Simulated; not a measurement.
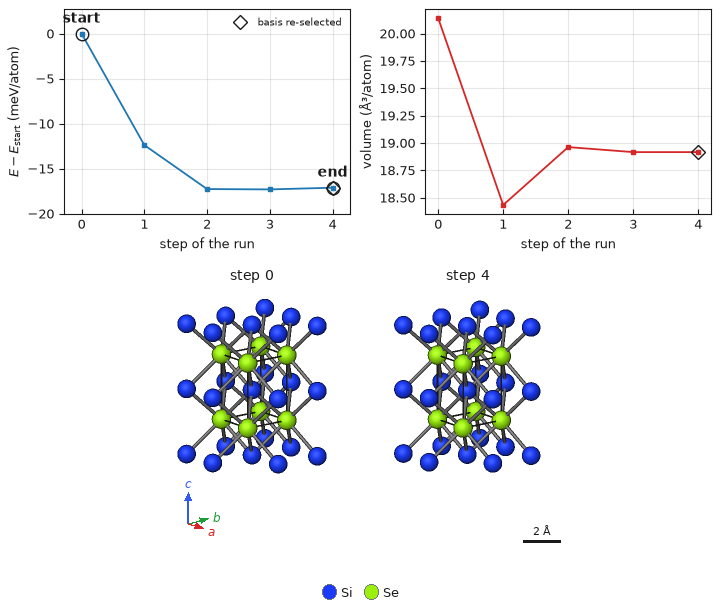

First and last geometry of a relaxation of solid SiSe (a generated structure, set up in P-6m2), with the history of the run. The picture is a ball-and-stick view of the cell of the calculation, seen slightly off an axis.

The run lets cell and atoms move.

These are results of an electronic-structure code, Kohn-Sham DFT of a periodic cell, HSEsol, built-in PAW, not measurements.

The input:
```yaml
crystal:
  lattice:
    - [3.5952, 0.0, 0.0]
    - [-1.7976, 3.11353, 0.0]
    - [0.0, 0.0, 3.59873]
  atoms:
    - { symbol: Si, position: [0.66667, 0.33333, 0.5] }
    - { symbol: Se, position: [0.0, 0.0, 0.0] }
hamiltonian:
  xc:
    exchange: hjs_pbesol
    correlation: pbesol
    exx: { coeff: 0.25, omega: 0.207 }
  pseudopotentials: { kind: paw }
kpoints:
  mp_grid: { grid: [5, 5, 4] }
scf:
  occupations: { method: fermi_dirac, width: 0.05 }
output:
  forces: true
  stress: true
  eigenvalues: true
relax:
  f_tol: 0.01
  max_steps: 40
  cell: { stress_tol: 0.05 }
```

Command:
```bash
dft run input.yaml --threads 2 --pin off --max-ram 5632MiB --backend cpu --events-out ev --progress --plain --runs-dir out
```

Did the run converge, and what did it change?

It converged. After 3 accepted moves (4 points after the start) the energy has fallen by 17.1 meV per atom. All forces vanish by symmetry, so only the cell relaxes. The pressure goes from −4.38 to −0.01 GPa. At 1 point the geometry stayed and the basis and grid were re-selected for the new cell (energy shift of 0.2 meV per atom at most each time). The atoms keep their places relative to the cell (all moves are under 0.005 Å). Cell: a = b 3.595 → 3.511 Å (−2.3 %), c 3.599 → 3.543 Å (−1.5 %). Volume −6.1 %. Among the contacts that change: Se–Si 2.747 → 2.692 Å. The space group stays P-6m2 (No. 187). The run took 39 s on 2 threads of Arm Neoverse V2, on a shared host, peak memory 0.76 GiB.

Limits of the set-up: the k-point mesh may be coarse for a cell with partly filled bands.
